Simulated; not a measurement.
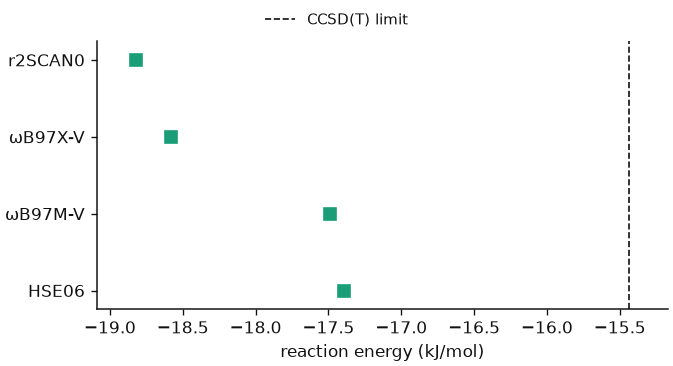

Electronic reaction energy of GeSiNH₆OF (O[SiH](F)[NH][GeH3]) + BH₂OF (OBF) → BGeH₄OF (FB[O][GeH3]) + SiNH₄OF (N[SiH](O)F) (SMILES in brackets) at several levels (functionals in def2-TZVPP unless a basis is named), isolated molecules at PBE0-D4 triple-zeta geometries, minima by their frequencies, no zero-point or thermal terms. The line is frozen-core CCSD(T) at the basis limit (MP2 extrapolated from triple and quadruple zeta, plus CCSD(T) less MP2 in a smaller set). No dispersion term is added to r2SCAN0 and HSE06.

Which level comes closest to the line (CCSD(T) limit), and which misses most?

Closest HSE06 (−17.4 kJ/mol), against −15.4 kJ/mol; farthest r2SCAN0 (−18.8 kJ/mol).

What do zero-point energy and temperature add?

Zero-point change −0.4 kJ/mol; at 298.15 K and 1 bar the CCSD(T) limit plus thermal terms gives an enthalpy of reaction of −15.9 and a free energy of −14.2 kJ/mol (harmonic PBE0-D4 modes, ideal gas).

Caveats: no scalar relativity up to krypton; outer-core shells are correlated without core-valence functions, which makes the correlated values less sure; one conformer of each flexible molecule.
